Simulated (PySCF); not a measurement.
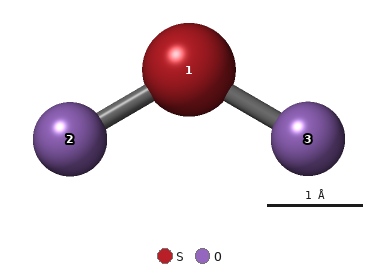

*The structure as given in the input (ball-and-stick view, seen at a tilt; atoms are numbered from 1 in the order of the input).*

Bond lengths as drawn: O–S 1.45 Å.

**SO2: single-point calculation**

SO2, computed with RKS-based PBE, S def2-TZVP, O def2-TZVP; non-relativistic Hamiltonian; density fitting (PySCF 2.14.0).

## The input
```python
from pyscf import gto, scf, dft
mol = gto.M(atom='''
S      0.000000    -0.000000    -0.369673
O      1.252279    -0.000000     0.369468
O     -1.252279     0.000000     0.369468''',
    basis={'S': 'def2-TZVP', 'O': 'def2-TZVP'},
    charge=0, spin=0)
mf = dft.RKS(mol, xc='PBE')
mf.grids.atom_grid = (50, 194)
aux = {'S': 'def2-universal-JKFIT', 'O': 'def2-universal-JKFIT'}
mf = mf.density_fit(auxbasis=aux)
mf.conv_tol = 1e-08
mf.diis_space = 10
mf.max_cycle = 60
mf.init_guess = 'minao'
mf.verbose = 4
mf.kernel()
```

The script is an equivalent of the set-up of the self-consistent field. The run itself was carried out by a driver, which started from the orbitals of the step before it where there was one and computed the further properties.

Run as:
```bash
OMP_NUM_THREADS=2 python axn.py task.json out
```

## Log
```
init E= -548.977933399858
  HOMO = -0.341152454062318  LUMO = -0.176141898107346  gap/eV = 4.49017
cycle= 1 E= -548.159862113176  delta_E= 0.818  |g|= 1.15  |ddm|= 2.08
  HOMO = -0.164877618401604  LUMO = -0.0903667557779642  gap/eV = 2.02754
cycle= 2 E= -546.584046816838  delta_E= 1.58  |g|= 3.03  |ddm|= 2.25
  HOMO = -0.276689690512128  LUMO = -0.149033756856603  gap/eV = 3.47369
cycle= 3 E= -548.399041050682  delta_E= -1.81  |g|= 0.112  |ddm|=  1.8
  HOMO = -0.297929346790352  LUMO = -0.1702908495907  gap/eV = 3.47322
cycle= 4 E= -548.400760663778  delta_E= -0.00172  |g|= 0.0682  |ddm|= 0.22
  HOMO = -0.29077742273585  LUMO = -0.162850869293784  gap/eV = 3.48106
cycle= 5 E= -548.401842660601  delta_E= -0.00108  |g|= 0.00979  |ddm|= 0.0704
  HOMO = -0.291229822595837  LUMO = -0.16317190014869  gap/eV = 3.48463
cycle= 6 E= -548.401861398422  delta_E= -1.87e-05  |g|= 0.0018  |ddm|= 0.0058
  HOMO = -0.291172638809876  LUMO = -0.163062762510165  gap/eV = 3.48605
cycle= 7 E= -548.401861958009  delta_E= -5.6e-07  |g|= 0.000442  |ddm|= 0.00119
  HOMO = -0.291222262835197  LUMO = -0.163105612788954  gap/eV = 3.48623
cycle= 8 E= -548.401861994703  delta_E= -3.67e-08  |g|= 6.87e-05  |ddm|= 0.000308
  HOMO = -0.291220973348218  LUMO = -0.163103947395896  gap/eV = 3.48624
cycle= 9 E= -548.401861995605  delta_E= -9.02e-10  |g|= 6.21e-06  |ddm|= 4.11e-05
  HOMO = -0.291221591301917  LUMO = -0.163104058129662  gap/eV = 3.48626
```

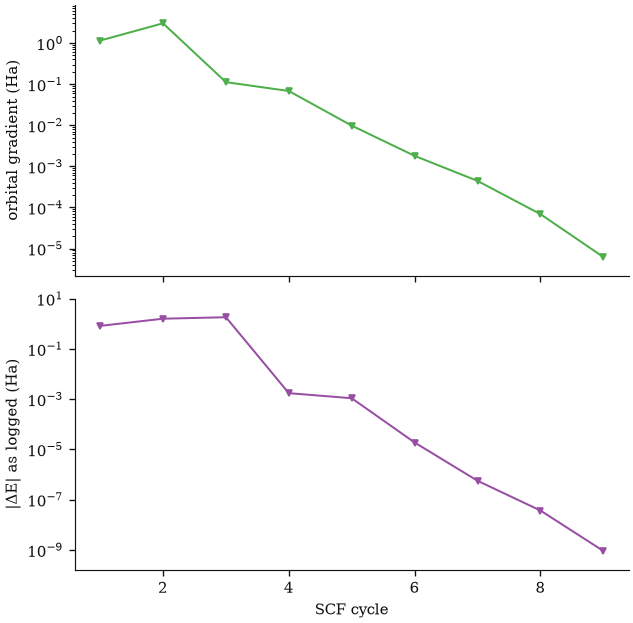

*Convergence of the self-consistent field: orbital gradient and size of the energy change against the SCF cycle.*

The residual comes down, with one marked jump up, by a factor of about 2.5, at step 2.

```
Extra cycle  E= -548.401861995564  delta_E= 4.06e-11  |g|= 1.63e-05  |ddm|= 1.08e-05
converged SCF energy = -548.401861995564
```

## Results in brief

- outcome: converged
- SCF energy: −548.401862 hartree
- hardware: 2 threads of AMD EPYC (Zen 5), 64 GiB of memory available, shared host
- wall time: 3.5 s (CPU time 7.2 s)
- peak memory: 0.28 GiB
